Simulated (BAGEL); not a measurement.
# BF2 (SMILES F[B]F) at ROHF/cc-pVTZ (density fitting with qzvpp-jkfit)

Aim: the energy change on altering one bond length of BF2 at ROHF/cc-pVTZ (density fitting with qzvpp-jkfit), from 2 runs. 

Program for the calculation: BAGEL 1.2.2.

13 further runs of the same task are left out: 13 set aside as unsound or not needed.

### 1 Starting point

The species is BF2 (3 atoms), meant as a doublet with charge 0. SMILES: `F[B]F`. Geometry: relaxed at PBE0-D4/def2-TZVP.

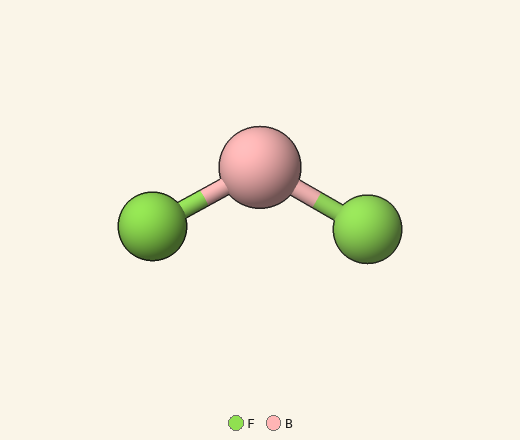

The structure, seen from a chosen angle (fluorine green, boron pink).

### 2 A single-point energy at ROHF/cc-pVTZ (density fitting with qzvpp-jkfit)

Input file input.json:

```json
{ "bagel" : [

{
  "title" : "molecule",
  "basis" : "cc-pvtz.json",
  "df_basis" : "qzvpp-jkfit",
  "angstrom" : true,
  "geometry" : [
    { "atom" : "F", "xyz" : [       0.513100,      -1.044300,       0.160000 ] },
    { "atom" : "B", "xyz" : [       0.279000,       0.240500,       0.181300 ] },
    { "atom" : "F", "xyz" : [      -0.802900,       0.738900,      -0.354600 ] }
  ]
},

{ "title" : "rohf", "nopen" : 1 },

{ "title" : "print", "file" : "orbitals.molden", "orbitals" : true }

]}
```

The basis set cc-pVTZ is read from a file made from the Basis Set Exchange's data (not shown).

Command:

```
$ BAGEL_NUM_THREADS=1 BAGEL input.json > input.out
```

Log:

```text
* using 1 threads per process

  ===============================================================
  ===============================================================

  *** Geometry ***

  { "atom" : "F", "xyz" : [      0.969618,     -1.973441,      0.302356 ] },
  { "atom" : "B", "xyz" : [      0.527234,      0.454479,      0.342607 ] },
  { "atom" : "F", "xyz" : [     -1.517261,      1.396319,     -0.670097 ] },

  Number of auxiliary basis functions:      229

  Since a DF basis is specified, we compute 2- and 3-index integrals:
    o Being stored without compression. Storage requirement is 0.015 GB

  Number of basis functions:       90
  Number of electrons      :       23

    * METHOD: MOLECULE                             0.06

  *** Open-shell HF ***

  === Nuclear Repulsion ===
    55.3022842978

      * DIIS with orbital gradients will be used.

  === ROHF iteration (cc-pvtz.json) ===
      0       -223.42877578          0.05091640           0.04
      1       -223.59139221          0.03722769           0.04
      2       -223.66019146          0.02231099           0.04
      3       -223.70561601          0.00141181           0.04
      4       -223.70628577          0.00036993           0.04
      5       -223.70641000          0.00010082           0.04
      6       -223.70642904          0.00002406           0.04
      7       -223.70643533          0.00000522           0.04
      8       -223.70643603          0.00000163           0.04
      9       -223.70643618          0.00000034           0.04
     10       -223.70643623          0.00000015           0.04
     11       -223.70643623          0.00000005           0.04
     12       -223.70643623          0.00000001           0.04
     13       -223.70643623          0.00000001           0.04
    * SCF iteration converged.

    * S^2 (ROHF) is 0.7500

    * Permanent dipole moment:
           (   -0.154998,    -0.143653,    -0.101855) a.u.

    * METHOD: ROHF                                 0.59

    * METHOD: PRINT                                0.03

  ===============================================================
```

Wall time 1.2 s (1 thread of AMD EPYC 9R14 (Zen 4), shared host); peak memory 0.08 GiB.

### 3 The distorted shape, same level

Input file hf.json:

```json
{ "bagel" : [

{
  "title" : "molecule",
  "basis" : "cc-pvtz.json",
  "df_basis" : "qzvpp-jkfit",
  "angstrom" : true,
  "geometry" : [
    { "atom" : "F", "xyz" : [    0.583336,   -1.429774,    0.153609 ] },
    { "atom" : "B", "xyz" : [    0.279000,    0.240500,    0.181300 ] },
    { "atom" : "F", "xyz" : [   -0.802900,    0.738900,   -0.354600 ] }
  ]
},
{ "title" : "rohf", "nopen" : 1 },
{ "title" : "print", "file" : "orbitals.molden", "orbitals" : true }

]}
```

The basis set cc-pVTZ is read from a file made from the Basis Set Exchange's data (not shown).

Command:

```
$ BAGEL_NUM_THREADS=1 BAGEL hf.json > hf.out
```

Log:

```text
* using 1 threads per process

  ===============================================================
  ===============================================================

  *** Geometry ***

  { "atom" : "F", "xyz" : [      1.102345,     -2.701881,      0.290279 ] },
  { "atom" : "B", "xyz" : [      0.527234,      0.454479,      0.342607 ] },
  { "atom" : "F", "xyz" : [     -1.517261,      1.396319,     -0.670097 ] },

  Number of auxiliary basis functions:      229

  Since a DF basis is specified, we compute 2- and 3-index integrals:
    o Being stored without compression. Storage requirement is 0.015 GB

  Number of basis functions:       90
  Number of electrons      :       23

    * METHOD: MOLECULE                             0.06

  *** Open-shell HF ***

  === Nuclear Repulsion ===
    48.5930302456

      * DIIS with orbital gradients will be used.

  === ROHF iteration (cc-pvtz.json) ===
      0       -223.27270096          0.05553637           0.04
      1       -223.40977559          0.05034804           0.04
      2       -223.51408149          0.03345230           0.04
      3       -223.63065928          0.00243013           0.05
      4       -223.63245718          0.00123901           0.05
      5       -223.63308533          0.00053202           0.06
      6       -223.63326495          0.00015436           0.05
      7       -223.63332302          0.00004957           0.07
      8       -223.63333554          0.00001320           0.05
      9       -223.63333743          0.00000561           0.04
     10       -223.63333772          0.00000226           0.04
     11       -223.63333774          0.00000052           0.04
     12       -223.63333769          0.00000025           0.04
     13       -223.63333770          0.00000012           0.04
     14       -223.63333770          0.00000004           0.04
     15       -223.63333770          0.00000002           0.04
     16       -223.63333770          0.00000001           0.04
    * SCF iteration converged.

    * S^2 (ROHF) is 0.7500

    * Permanent dipole moment:
           (    0.046770,    -0.974110,    -0.087922) a.u.

    * METHOD: ROHF                                 0.82

    * METHOD: PRINT                                0.03

  ===============================================================
```

It took 1.4 s on 1 thread of AMD EPYC 9R14 (Zen 4), shared host; peak memory 0.08 GiB.

### 4 Summary of results

At ROHF/cc-pVTZ (density fitting with qzvpp-jkfit):

```
                                                         quantity          value
                                        first shape: total energy  -223.70644 Eh
                                       first shape: dipole moment         0.60 D
                                                first shape: ⟨S²⟩          0.750
                                    distorted shape: total energy  -223.63334 Eh
                                   distorted shape: dipole moment         2.49 D
                                            distorted shape: ⟨S²⟩          0.750
energy change with the F1–B2 bond stretched from 1.306 to 1.698 Å       1.989 eV
```

In words: With the F1–B2 bond stretched from 1.306 to 1.698 Å the energy rises by 1.99 eV (46 kcal/mol). The first shape isn't relaxed at this level, so the change isn't measured from a minimum.
